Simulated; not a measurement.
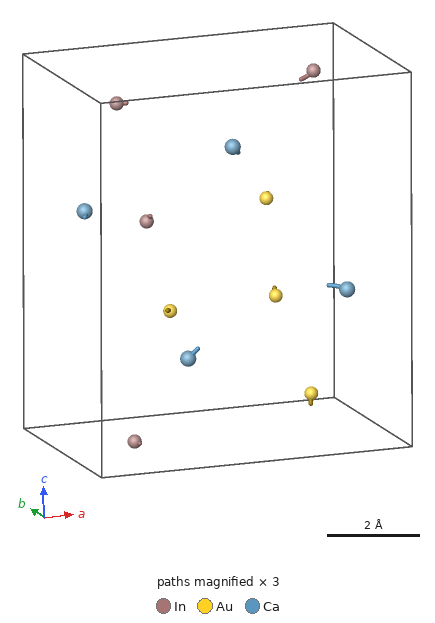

A Born-Oppenheimer molecular dynamics run of a defect cell of composition CaInAu (12 atoms in the cell), 20 fs long. Dots mark each atom's position at evenly spaced times, in the colour of its element; spheres stand at the starting positions. The excursions are magnified 3 times. Seen slightly off an axis in the simulation cell.

All numbers below come from DFT, PAW plane waves, PBE. Settings: plane-wave cutoff 420 eV; k-point mesh 2 × 3 × 2; Fermi-Dirac smearing 0.1 eV; constant energy (NVE); velocities drawn for 600 K; time step 0.5 fs.

How do the atoms move?

Answer. Root-mean-square distances from the starting positions over the second half, with the common drift of all atoms taken out: Ca 0.10 Å, In 0.06 Å, Au 0.04 Å. The run lasts only 20 fs, too short to tell vibration from diffusion. The mean temperature in the second half is 1003 K (standard deviation 111 K). It is well above the start because potential energy is released as heat. The potential energy is still drifting at the end, so the run hasn't reached equilibrium. The potential energy in the second half lies on average 47.8 meV per atom below the first frame. The total energy stays between −0.0058 and 0 meV per atom of its start. A straight-line fit has a slope that amounts to −0.0062 meV per atom over 20 fs (under 0.1 % of the mean kinetic energy), and the ripple about it is under 0.1 % of the kinetic energy's fluctuation. With a drift under 2 % and a ripple under 7 %, the integration is accurate.

Limits of the set-up: the k-point mesh is coarse for a cell with partly filled bands; the periodic images lie only 4.5 Å apart, so the values are limited by the cell's size.

Cost: 4.6 min on 2 threads of AMD EPYC 7R43 64-Core Processor (Zen 3) (shared host), peak memory 0.84 GiB.
